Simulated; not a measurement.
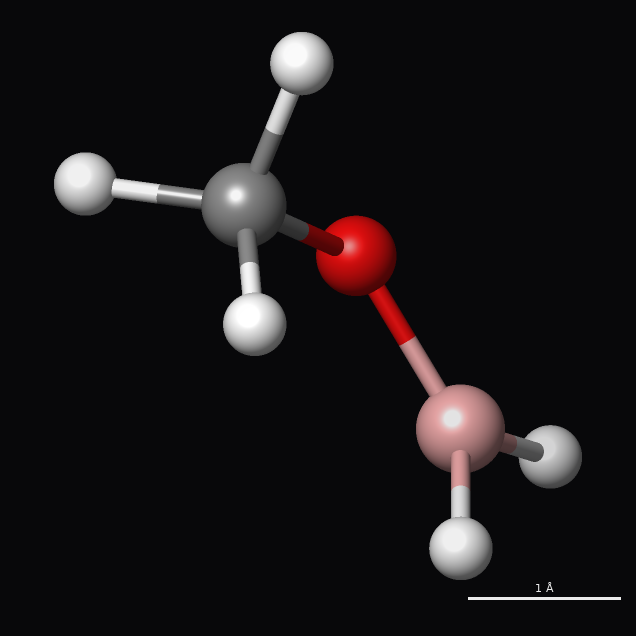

The picture shows a molecular structure as a ball-and-stick model. Colours: boron pink, oxygen red, carbon grey, hydrogen white.

Computed geometry: PBE0-D4/def2-TZVP optimisation.

Which formula does it have?

Answer. CH5BO, 8 atoms: 1 carbon, 5 hydrogen, 1 boron and 1 oxygen.

How many atoms are distinct by symmetry?

Answer. 7: 1 B, 1 O, 1 C, 1 H, 1 H, 2 H, 1 H.

Count the bonded pairs by element.

Answer. 3 C–H, 2 B–H, 1 B–O, 1 C–O. Sticks follow a distance rule.

The parts below concern this one geometry. Atoms keep their numbers from picture to picture.

### Electronic properties

Level of theory: RKS PBE0-D4/def2-TZVPP.

What does the calculation give?

- HOMO energy (Kohn–Sham orbital): −8.60 eV
- LUMO energy (Kohn–Sham orbital): −0.35 eV
- HOMO–LUMO gap: 8.25 eV
- dispersion correction: −6.9 kJ/mol

### Vibrations

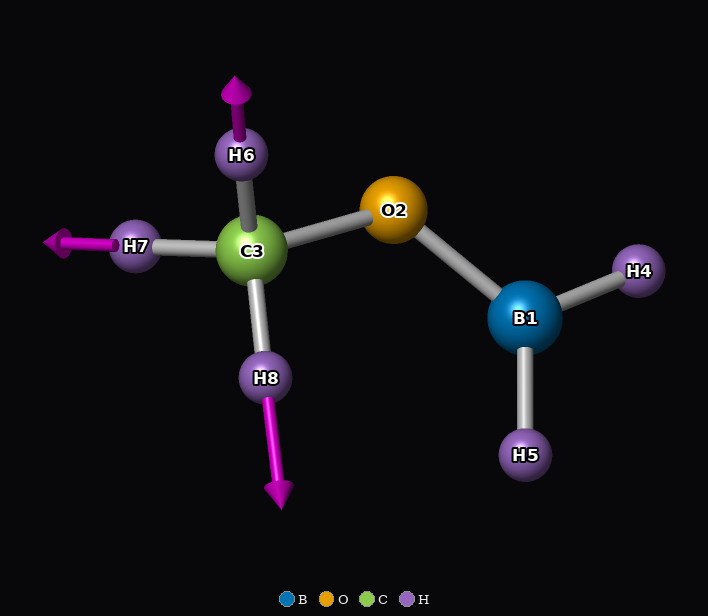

The arrows show one normal mode. Harmonic vibrations computed with RKS PBE0-D4/def2-TZVP at a stationary point of the same level.

What kind of motion is it?

Answer. Mostly in-phase stretching of 3 C–H bonds.

Estimate its harmonic wavenumber.

Answer. 3041 cm⁻¹; it is mode 16 of 18 counted from the lowest.

### Charges

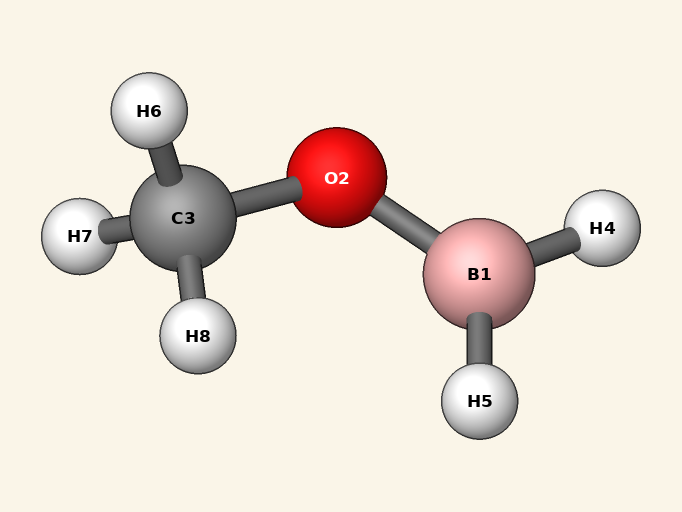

The questions are on Mulliken charges. Properties computed with RKS PBE0-D4/def2-TZVP.

Which atom carries the highest charge (most positive or least negative)?

Answer. H6, H7 (0.13 e).

And the lowest?

Answer. O2 (−0.21 e).

Give the Mulliken charges atom by atom.

| atom | value (e) |
| --- | --- |
| B1 | 0.04 |
| O2 | −0.21 |
| C3 | −0.19 |
| H4 | 0.00 |
| H5 | −0.02 |
| H6 | 0.13 |
| H7 | 0.13 |
| H8 | 0.11 |

Mulliken values depend strongly on the basis set and can even reverse the polarity of a bond.

Wall time of the runs with 8 atoms in the input: PBE0-D4/def2-TZVPP, 0.7 s; PBE0-D4/def2-TZVP relaxation, 5.5 s; PBE0-D4/def2-TZVP vibrational analysis, 22 s. They ran on 4 threads of Arm Neoverse V2. Launch command: `dft run in.yaml --threads 4 --pin off --events-out ev --progress --plain --max-ram 9574MiB`. The times give a sense of scale, and aren't a controlled comparison. The hosts were shared, so the times are rough. The program was a development build.
